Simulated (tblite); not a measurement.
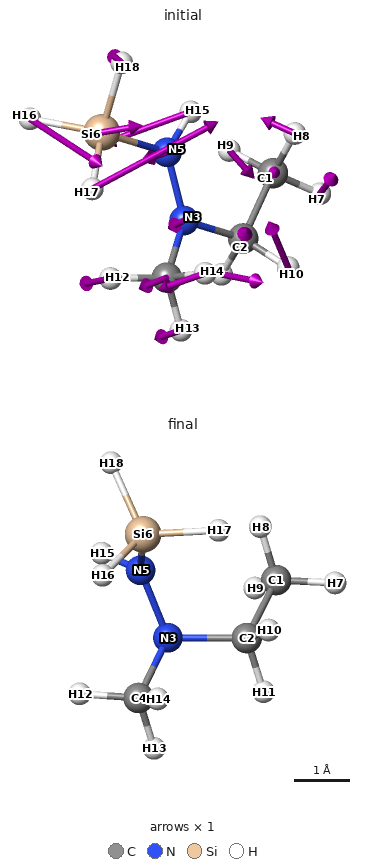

The structure of C₃H₁₂N₂Si before (top) and after (bottom) a relaxation, at one scale. The purple arrows give the displacements, at their true length.

A ball-and-stick model, seen from a free direction.

These are results of tblite, GFN2-xTB geometry optimisation, gas phase, not measurements. 

Summarise the run.

Answer. The atom that moves furthest after the best rigid fit is H17 (2.68 Å). Largest moves by element: H 2.68 Å, C 0.83 Å, Si 0.79 Å, N 0.58 Å. Among the contacts that change: N3–N5 1.324 → 1.414 Å, C4–H14 1.141 → 1.099 Å, C1–H8 1.126 → 1.086 Å, Si6–H18 1.489 → 1.460 Å. Bond angles that change, for instance: C2–N3–N5 121.4° → 111.2°, N3–N5–H15 119.2° → 109.3°, C4–N3–N5 121.1° → 112.2°. Among other motions, groups turn about N5–Si6 by about 20°. After 203 geometry steps the energy has fallen by 129.4 kJ/mol.
